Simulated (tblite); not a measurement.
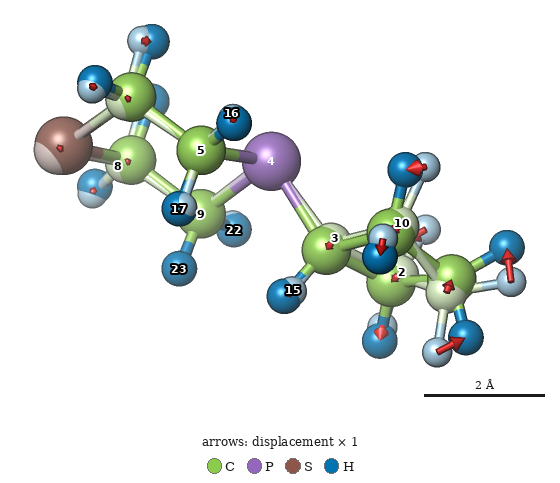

A relaxation of C8H15PS. The starting structure is drawn faded, the final one solid; red arrows show the displacements, at their true length. The two geometries are superimposed by the best rigid fit.

The picture is a ball-and-stick view, seen from a free direction.

These are results of GFN2-xTB geometry optimisation, gas phase in tblite, not measurements. 

**Describe the change and its energy.**

Over 76 geometry steps the energy falls by 20.2 kJ/mol. The largest move after the best rigid fit is that of an H atom, 0.63 Å. By element the largest moves are H 0.63 Å, C 0.26 Å, S 0.12 Å, P 0.06 Å. Some distances before and after: C–P 1.836 → 1.865 Å, C–H 1.115 → 1.090 Å, C–C 1.560 → 1.541 Å, C–H 1.081 → 1.094 Å. Among the angles between lasting bonds that change: C–C–P 119.5° → 115.3°, C–C–C 85.8° → 89.4°, P–C–C 118.3° → 115.3°. The run took 0.74 s on 1 thread of Arm Neoverse V2 (shared host).
